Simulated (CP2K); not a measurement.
# Core excitations of ethanol, part 2 of 2

Where do the core excitations of ethanol lie (C K and O K edges), and which settings decide that?

CP2K 2026.2; core excitations of ethanol by linear-response TDDFT with core-valence separation.

So far. Step 2 (Relaxing the start structure): The optimisation converged. Bond lengths (Å): C1–C2 1.523, C2–O3 1.442, C–H 1.098 to 1.104, O–H 0.973. Step 4 (GW2X correction, C K edge): Against PBEh(45%) in aug-cc-pVDZ, the leading lines move by +6.48 eV (C1, to 289.99) and +6.49 eV (C2, to 291.30).

## Step 5: O K edge, PBEh(45%), aug-cc-pVDZ

Level of this step: core excitations by linear-response TDDFT with core-valence separation, all-electron GAPW, PBEh(45%) (CP2K).

One atom of each bonding pattern is excited: O3 (bonded to C and H).

Input file run.inp:

```
&GLOBAL
  PROJECT mol
  RUN_TYPE ENERGY
  PRINT_LEVEL LOW
  PREFERRED_DIAG_LIBRARY SCALAPACK
&END GLOBAL
&FORCE_EVAL
  &DFT
    BASIS_SET_FILE_NAME EMSL_BASIS_SETS
    POTENTIAL_FILE_NAME POTENTIAL
    AUTO_BASIS RI_XAS MEDIUM
    CHARGE 0
    &MGRID
      CUTOFF 300
      REL_CUTOFF 50
      NGRIDS 5
    &END MGRID
    &QS
      METHOD GAPW
    &END QS
    &POISSON
      PERIODIC NONE
      PSOLVER WAVELET
    &END POISSON
    &SCF
      SCF_GUESS RESTART
      EPS_SCF 1.0E-07
      MAX_SCF 60
    &END SCF
    &XC
      &XC_FUNCTIONAL
        &HYB_GGA_XC_PBEH
          _BETA 0.45
        &END HYB_GGA_XC_PBEH
      &END XC_FUNCTIONAL
      &HF
        FRACTION 0.45
        &MEMORY
          MAX_MEMORY 3000
        &END MEMORY
      &END HF
    &END XC
    &XAS_TDP
      &DONOR_STATES
        DEFINE_EXCITED BY_INDEX
        ATOM_LIST 3
        STATE_TYPES 1s
        N_SEARCH 3
        LOCALIZE
      &END DONOR_STATES
      TAMM_DANCOFF T
      N_EXCITED 30
      GRID O 150 200
      &KERNEL
        RI_REGION 3
        &XC_FUNCTIONAL
          &HYB_GGA_XC_PBEH
            _BETA 0.45
          &END HYB_GGA_XC_PBEH
        &END XC_FUNCTIONAL
        &EXACT_EXCHANGE
          FRACTION 0.45
        &END EXACT_EXCHANGE
      &END KERNEL
    &END XAS_TDP
    &LOCALIZE
    &END LOCALIZE
  &END DFT
  &SUBSYS
    &CELL
      ABC 12 12 12
      PERIODIC NONE
    &END CELL
    &TOPOLOGY
      &CENTER_COORDINATES
      &END CENTER_COORDINATES
    &END TOPOLOGY
    &COORD
      C    -0.876320    0.219085    0.191377
      C     0.394199   -0.349256   -0.425977
      O     1.575249    0.386730   -0.049696
      H    -1.758747   -0.350267   -0.135382
      H    -1.011237    1.269056   -0.100045
      H    -0.836272    0.168846    1.289993
      H     0.510786   -1.416927   -0.169071
      H     0.359030   -0.279190   -1.521400
      H     1.643312    0.351924    0.920201
    &END COORD
    &KIND C
      BASIS_SET aug-cc-pVDZ
      POTENTIAL ALL
    &END KIND
    &KIND O
      BASIS_SET aug-cc-pVDZ
      POTENTIAL ALL
    &END KIND
    &KIND H
      BASIS_SET aug-cc-pVDZ
      POTENTIAL ALL
    &END KIND
  &END SUBSYS
&END FORCE_EVAL
```

Run with:

```console
OMP_NUM_THREADS=2 cp2k.psmp -i run.inp -o run.out
```

Numbers of over 12 decimals in the logs are rounded to 6 here.

The program printed:

```text
 [... SCF ...]
 Total energy:                                              -154.896761
 [...]
  # Start of calculations for donor state of type 1s for atom   3 of kind O
    The following localized MO(s) have been associated with the donor state(s)
    based on the overlap with the components of a minimal STO basis:
                                             Spin   MO index     overlap(sum)
                                                1          1          0.99732
    The next best overlap for spin 1 is 0.00000 for MO with index    1
    Mulliken population analysis retricted to the associated MO(s) yields:
                                                  Spin  MO index     charge
                                                     1         1      0.998
    Calculations done:
    First singlet XAS excitation energy (eV):                530.061798
  !===========================================================================!
  !     End of TDDFPT driven X-rays absorption spectroscopy calculations      !
  !===========================================================================!
 ENERGY| Total FORCE_EVAL ( QS ) energy [hartree]           -154.896761
```

The job ended after 9.3 s (2 threads of Arm Neoverse V2, shared host; peak memory 1.2 GiB).

123 basis functions. The leading line of an atom is its first one with 35 % of the strongest within 2.5 eV of its lowest line over the strength cut. The first lines with a strength over 0.0015, states within 0.01 eV together:

| atom | energy (eV) | states | strength, one atom |
| --- | --- | --- | --- |
| O3 (bonded to C and H) | 530.06 | 1 | 0.0167 |
|  | 531.73 | 1 | 0.0108 |
|  | 532.05 | 1 | 0.0078 |
|  | 532.16 | 1 | 0.0040 |
|  | 532.45 | 1 | 0.0168 |
|  | 532.89 | 1 | 0.0081 |
|  | 533.27 | 1 | 0.0017 |

On this uncorrected scale the thresholds (GW2X ionisation energy less its shift, from the run below) lie at O3 533.0 eV; lines above them are discretised continuum.

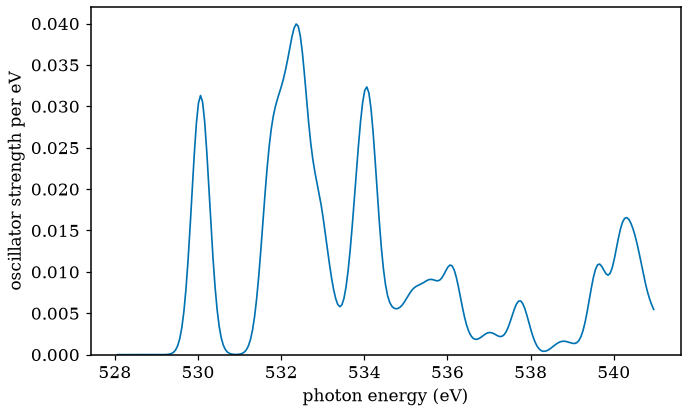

The O K spectrum of all atoms, Gaussian full width 0.5 eV.

## Step 6: GW2X correction, O K edge

Changed: GW2X switched on. The orbitals of the earlier run with this functional and basis are copied in, so most of the SCF is skipped.

Changes to run.inp since step 5:

```diff
@@ -64,2 +64,4 @@
       &END KERNEL
+      &GW2X
+      &END GW2X
     &END XAS_TDP
```

The program printed:

```text
 [... SCF ...]
 Total energy:                                              -154.896761
 [...]
  # Start of calculations for donor state of type 1s for atom   3 of kind O
    The following localized MO(s) have been associated with the donor state(s)
    based on the overlap with the components of a minimal STO basis:
                                             Spin   MO index     overlap(sum)
                                                1          1          0.99732
[...]
4                        0.000028
      Final GW2X shift for this donor MO (eV):   5.448994
    Calculations done:
    First singlet XAS excitation energy (eV):                535.510793
    Ionization potentials for XPS (GW2X):                    538.432939
  !===========================================================================!
  !     End of TDDFPT driven X-rays absorption spectroscopy calculations      !
  !===========================================================================!
 ENERGY| Total FORCE_EVAL ( QS ) energy [hartree]           -154.096947
```

It took 9.9 s on 2 threads; peak memory 1.2 GiB.

The closing ENERGY line (-154.097 Ha) differs from the SCF total energy (-154.897 Ha); it is printed after the GW2X step and isn't used here.

Against PBEh(45%) in aug-cc-pVDZ, the leading line moves by +5.45 eV, to 535.51 eV.

| atom | GW2X shift (eV) | core ionisation energy (eV) | leading line (eV) | term value (eV) |
| --- | --- | --- | --- | --- |
| O3 | 5.45 | 538.43 | 535.51 | 2.92 |

## Step 7: Another functional, C K edge

Changed: functional from PBEh(45%) to BHandHLYP.

Input file run.inp:

```
&GLOBAL
  PROJECT mol
  RUN_TYPE ENERGY
  PRINT_LEVEL LOW
  PREFERRED_DIAG_LIBRARY SCALAPACK
&END GLOBAL
&FORCE_EVAL
  &DFT
    BASIS_SET_FILE_NAME EMSL_BASIS_SETS
    POTENTIAL_FILE_NAME POTENTIAL
    AUTO_BASIS RI_XAS MEDIUM
    CHARGE 0
    &MGRID
      CUTOFF 300
      REL_CUTOFF 50
      NGRIDS 5
    &END MGRID
    &QS
      METHOD GAPW
    &END QS
    &POISSON
      PERIODIC NONE
      PSOLVER WAVELET
    &END POISSON
    &SCF
      SCF_GUESS ATOMIC
      EPS_SCF 1.0E-07
      MAX_SCF 60
    &END SCF
    &XC
      &XC_FUNCTIONAL
        &HYB_GGA_XC_BHANDHLYP
        &END HYB_GGA_XC_BHANDHLYP
      &END XC_FUNCTIONAL
      &HF
        FRACTION 0.5
        &MEMORY
          MAX_MEMORY 3000
        &END MEMORY
      &END HF
    &END XC
    &XAS_TDP
      &DONOR_STATES
        DEFINE_EXCITED BY_INDEX
        ATOM_LIST 1 2
        STATE_TYPES 1s 1s
        N_SEARCH 3
        LOCALIZE
      &END DONOR_STATES
      TAMM_DANCOFF T
      N_EXCITED 30
      GRID C 150 200
      &KERNEL
        RI_REGION 3
        &XC_FUNCTIONAL
          &HYB_GGA_XC_BHANDHLYP
          &END HYB_GGA_XC_BHANDHLYP
        &END XC_FUNCTIONAL
        &EXACT_EXCHANGE
          FRACTION 0.5
        &END EXACT_EXCHANGE
      &END KERNEL
    &END XAS_TDP
    &LOCALIZE
    &END LOCALIZE
  &END DFT
  &SUBSYS
    &CELL
      ABC 12 12 12
      PERIODIC NONE
    &END CELL
    &TOPOLOGY
      &CENTER_COORDINATES
      &END CENTER_COORDINATES
    &END TOPOLOGY
    &COORD
      C    -0.876320    0.219085    0.191377
      C     0.394199   -0.349256   -0.425977
      O     1.575249    0.386730   -0.049696
      H    -1.758747   -0.350267   -0.135382
      H    -1.011237    1.269056   -0.100045
      H    -0.836272    0.168846    1.289993
      H     0.510786   -1.416927   -0.169071
      H     0.359030   -0.279190   -1.521400
      H     1.643312    0.351924    0.920201
    &END COORD
    &KIND C
      BASIS_SET aug-cc-pVDZ
      POTENTIAL ALL
    &END KIND
    &KIND O
      BASIS_SET aug-cc-pVDZ
      POTENTIAL ALL
    &END KIND
    &KIND H
      BASIS_SET aug-cc-pVDZ
      POTENTIAL ALL
    &END KIND
  &END SUBSYS
&END FORCE_EVAL
```

The program printed:

```text
 [... SCF ...]
 Total energy:                                              -154.967348
 [...]
  # Start of calculations for donor state of type 1s for atom   1 of kind C
    The following localized MO(s) have been associated with the donor state(s)
    based on the overlap with the components of a minimal STO basis:
                                             Spin   MO index     overlap(sum)
                                                1          3          0.99128
[...]
Mulliken population analysis retricted to the associated MO(s) yields:
                                                  Spin  MO index     charge
                                                     1         2      0.992
    Calculations done:
    First singlet XAS excitation energy (eV):                286.873610
  !===========================================================================!
  !     End of TDDFPT driven X-rays absorption spectroscopy calculations      !
  !===========================================================================!
 ENERGY| Total FORCE_EVAL ( QS ) energy [hartree]           -154.967348
```

Run time: 33 s. Hardware: 2 threads; peak memory 1.2 GiB.

Against PBEh(45%) in aug-cc-pVDZ, the leading line moves by +2.06 eV, to 286.87 eV; the strength of C2's goes from 0.0200 to 0.0234. For C1 the rule picks another line of the list in the two runs, so no shift is given.

## Step 8: GW2X on another functional, C K edge

Changed: functional from PBEh(45%) to BHandHLYP and GW2X switched on. The orbitals of the earlier run with this functional and basis are copied in, so most of the SCF is skipped.

Input file run.inp:

```
&GLOBAL
  PROJECT mol
  RUN_TYPE ENERGY
  PRINT_LEVEL LOW
  PREFERRED_DIAG_LIBRARY SCALAPACK
&END GLOBAL
&FORCE_EVAL
  &DFT
    BASIS_SET_FILE_NAME EMSL_BASIS_SETS
    POTENTIAL_FILE_NAME POTENTIAL
    AUTO_BASIS RI_XAS MEDIUM
    CHARGE 0
    &MGRID
      CUTOFF 300
      REL_CUTOFF 50
      NGRIDS 5
    &END MGRID
    &QS
      METHOD GAPW
    &END QS
    &POISSON
      PERIODIC NONE
      PSOLVER WAVELET
    &END POISSON
    &SCF
      SCF_GUESS RESTART
      EPS_SCF 1.0E-07
      MAX_SCF 60
    &END SCF
    &XC
      &XC_FUNCTIONAL
        &HYB_GGA_XC_BHANDHLYP
        &END HYB_GGA_XC_BHANDHLYP
      &END XC_FUNCTIONAL
      &HF
        FRACTION 0.5
        &MEMORY
          MAX_MEMORY 3000
        &END MEMORY
      &END HF
    &END XC
    &XAS_TDP
      &DONOR_STATES
        DEFINE_EXCITED BY_INDEX
        ATOM_LIST 1 2
        STATE_TYPES 1s 1s
        N_SEARCH 3
        LOCALIZE
      &END DONOR_STATES
      TAMM_DANCOFF T
      N_EXCITED 30
      GRID C 150 200
      &KERNEL
        RI_REGION 3
        &XC_FUNCTIONAL
          &HYB_GGA_XC_BHANDHLYP
          &END HYB_GGA_XC_BHANDHLYP
        &END XC_FUNCTIONAL
        &EXACT_EXCHANGE
          FRACTION 0.5
        &END EXACT_EXCHANGE
      &END KERNEL
      &GW2X
      &END GW2X
    &END XAS_TDP
    &LOCALIZE
    &END LOCALIZE
  &END DFT
  &SUBSYS
    &CELL
      ABC 12 12 12
      PERIODIC NONE
    &END CELL
    &TOPOLOGY
      &CENTER_COORDINATES
      &END CENTER_COORDINATES
    &END TOPOLOGY
    &COORD
      C    -0.876320    0.219085    0.191377
      C     0.394199   -0.349256   -0.425977
      O     1.575249    0.386730   -0.049696
      H    -1.758747   -0.350267   -0.135382
      H    -1.011237    1.269056   -0.100045
      H    -0.836272    0.168846    1.289993
      H     0.510786   -1.416927   -0.169071
      H     0.359030   -0.279190   -1.521400
      H     1.643312    0.351924    0.920201
    &END COORD
    &KIND C
      BASIS_SET aug-cc-pVDZ
      POTENTIAL ALL
    &END KIND
    &KIND O
      BASIS_SET aug-cc-pVDZ
      POTENTIAL ALL
    &END KIND
    &KIND H
      BASIS_SET aug-cc-pVDZ
      POTENTIAL ALL
    &END KIND
  &END SUBSYS
&END FORCE_EVAL
```

The program printed:

```text
 [... SCF ...]
 Total energy:                                              -154.967348
 [...]
  # Start of calculations for donor state of type 1s for atom   1 of kind C
    The following localized MO(s) have been associated with the donor state(s)
    based on the overlap with the components of a minimal STO basis:
                                             Spin   MO index     overlap(sum)
                                                1          3          0.99128
[...]
3                        0.007762
      Final GW2X shift for this donor MO (eV):   4.041432
    Calculations done:
    First singlet XAS excitation energy (eV):                290.915043
    Ionization potentials for XPS (GW2X):                    293.673471
  !===========================================================================!
  !     End of TDDFPT driven X-rays absorption spectroscopy calculations      !
  !===========================================================================!
 ENERGY| Total FORCE_EVAL ( QS ) energy [hartree]           -154.096728
```

Elapsed: 13 s, on 2 threads; peak memory 1.2 GiB; 22 s of CPU time.

The closing ENERGY line (-154.097 Ha) differs from the SCF total energy (-154.967 Ha); it is printed after the GW2X step and isn't used here.

Against PBEh(45%) in aug-cc-pVDZ, the leading line moves by +6.11 eV, to 290.92 eV. For C1 the rule picks another line of the list in the two runs, so no shift is given.

| atom | GW2X shift (eV) | core ionisation energy (eV) | leading line (eV) | term value (eV) |
| --- | --- | --- | --- | --- |
| C1 | 4.03 | 292.23 | 290.40 | 1.83 |
| C2 | 4.04 | 293.67 | 290.92 | 2.75 |

## Step 9: Another basis, C K edge

Changed: basis from aug-cc-pVDZ to 6-311G**.

Input file run.inp:

```
&GLOBAL
  PROJECT mol
  RUN_TYPE ENERGY
  PRINT_LEVEL LOW
  PREFERRED_DIAG_LIBRARY SCALAPACK
&END GLOBAL
&FORCE_EVAL
  &DFT
    BASIS_SET_FILE_NAME EMSL_BASIS_SETS
    POTENTIAL_FILE_NAME POTENTIAL
    AUTO_BASIS RI_XAS MEDIUM
    CHARGE 0
    &MGRID
      CUTOFF 300
      REL_CUTOFF 50
      NGRIDS 5
    &END MGRID
    &QS
      METHOD GAPW
    &END QS
    &POISSON
      PERIODIC NONE
      PSOLVER WAVELET
    &END POISSON
    &SCF
      SCF_GUESS ATOMIC
      EPS_SCF 1.0E-07
      MAX_SCF 60
    &END SCF
    &XC
      &XC_FUNCTIONAL
        &HYB_GGA_XC_PBEH
          _BETA 0.45
        &END HYB_GGA_XC_PBEH
      &END XC_FUNCTIONAL
      &HF
        FRACTION 0.45
        &MEMORY
          MAX_MEMORY 3000
        &END MEMORY
      &END HF
    &END XC
    &XAS_TDP
      &DONOR_STATES
        DEFINE_EXCITED BY_INDEX
        ATOM_LIST 1 2
        STATE_TYPES 1s 1s
        N_SEARCH 3
        LOCALIZE
      &END DONOR_STATES
      TAMM_DANCOFF T
      N_EXCITED 30
      GRID C 150 200
      &KERNEL
        RI_REGION 3
        &XC_FUNCTIONAL
          &HYB_GGA_XC_PBEH
            _BETA 0.45
          &END HYB_GGA_XC_PBEH
        &END XC_FUNCTIONAL
        &EXACT_EXCHANGE
          FRACTION 0.45
        &END EXACT_EXCHANGE
      &END KERNEL
    &END XAS_TDP
    &LOCALIZE
    &END LOCALIZE
  &END DFT
  &SUBSYS
    &CELL
      ABC 12 12 12
      PERIODIC NONE
    &END CELL
    &TOPOLOGY
      &CENTER_COORDINATES
      &END CENTER_COORDINATES
    &END TOPOLOGY
    &COORD
      C    -0.876320    0.219085    0.191377
      C     0.394199   -0.349256   -0.425977
      O     1.575249    0.386730   -0.049696
      H    -1.758747   -0.350267   -0.135382
      H    -1.011237    1.269056   -0.100045
      H    -0.836272    0.168846    1.289993
      H     0.510786   -1.416927   -0.169071
      H     0.359030   -0.279190   -1.521400
      H     1.643312    0.351924    0.920201
    &END COORD
    &KIND C
      BASIS_SET 6-311G**
      POTENTIAL ALL
    &END KIND
    &KIND O
      BASIS_SET 6-311G**
      POTENTIAL ALL
    &END KIND
    &KIND H
      BASIS_SET 6-311G**
      POTENTIAL ALL
    &END KIND
  &END SUBSYS
&END FORCE_EVAL
```

The program printed:

```text
 [... SCF ...]
 Total energy:                                              -154.914596
 [...]
  # Start of calculations for donor state of type 1s for atom   1 of kind C
    The following localized MO(s) have been associated with the donor state(s)
    based on the overlap with the components of a minimal STO basis:
                                             Spin   MO index     overlap(sum)
                                                1          3          0.99972
[...]
Mulliken population analysis retricted to the associated MO(s) yields:
                                                  Spin  MO index     charge
                                                     1         2      1.000
    Calculations done:
    First singlet XAS excitation energy (eV):                285.045618
  !===========================================================================!
  !     End of TDDFPT driven X-rays absorption spectroscopy calculations      !
  !===========================================================================!
 ENERGY| Total FORCE_EVAL ( QS ) energy [hartree]           -154.914596
```

Wall time 23 s (2 threads); peak memory 1.1 GiB.

Against PBEh(45%) in aug-cc-pVDZ, the leading line moves by +0.24 eV, to 285.05 eV; the strength of C2's goes from 0.0200 to 0.0347. For C1 the rule picks another line of the list in the two runs, so no shift is given. The next line of C2 over the strength cut lies 0.96 eV higher, against 0.80.

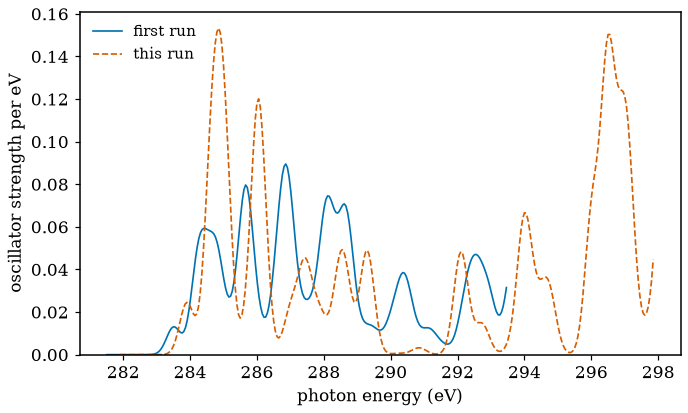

This run beside the first.

## Step 10: The C K edge level by level

| level | exact exchange (%) | C1 (eV) | C2 (eV) |
| --- | --- | --- | --- |
| PBEh(45%) | 45 | 283.51 | 284.81 |
| BHandHLYP | 50 | 286.38* | 286.87 |
| PBEh(45%) + GW2X | 45 | 289.99 | 291.30 |
| BHandHLYP + GW2X | 50 | 290.40* | 290.92 |

Leading lines; a star marks one with a weaker line over the strength cut below it.

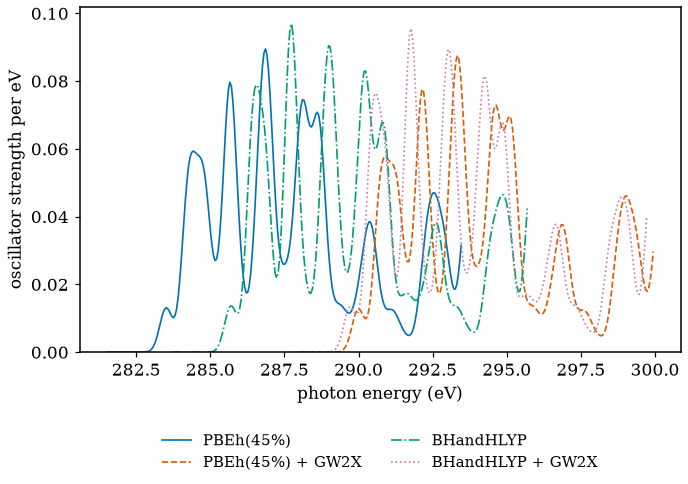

The spectrum at each level.

## Step 11: The O K edge level by level

| level | exact exchange (%) | O3 (eV) |
| --- | --- | --- |
| PBEh(45%) | 45 | 530.06 |
| PBEh(45%) + GW2X | 45 | 535.51 |

Leading lines.

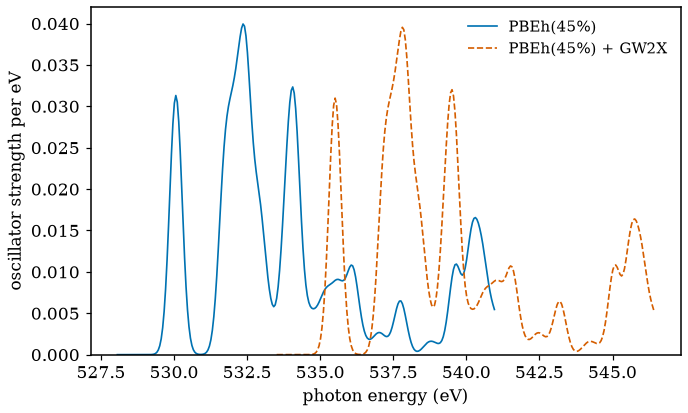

The spectrum at each level.

## Step 12: Outcome

| Item | Value |
| --- | --- |
| C 1s ionisation energy, PBEh(45%) + GW2X | C1 292.20 and C2 293.62 eV |
| O 1s ionisation energy, PBEh(45%) + GW2X | O3 538.43 eV |
| C K edge, leading lines, PBEh(45%) + GW2X | C1 289.99 eV and C2 291.30 eV |
| O K edge, leading lines, PBEh(45%) + GW2X | O3 535.51 eV |

What this shows: At PBEh(45%) + GW2X the leading lines run from C1 (bonded to C and 3 H) to C2 (bonded to C, O and 2 H) over 1.31 eV. Lines are vertical, at one geometry, with no vibrational structure. GW2X ionisation energies and lines can be off by 1 to 2 eV either way, and a good line position may hide errors that cancel. These values hold no scalar relativity, about 0.1 eV for C 1s. Rydberg lines, and the discretised continuum above threshold, depend on the basis and the box.

[Banner, clock and machine lines of the logs are left out without a mark of their own.]

[Logs are printed without paths, hosts, clocks, repeated set-up lines and the standing remarks that a program may print on its own settings, such as how far it seeks lower states.]

[Hosts, paths, dates, database ids (printed as entryN), source tags and the programs' standing remarks are cut or masked in the printed files.]
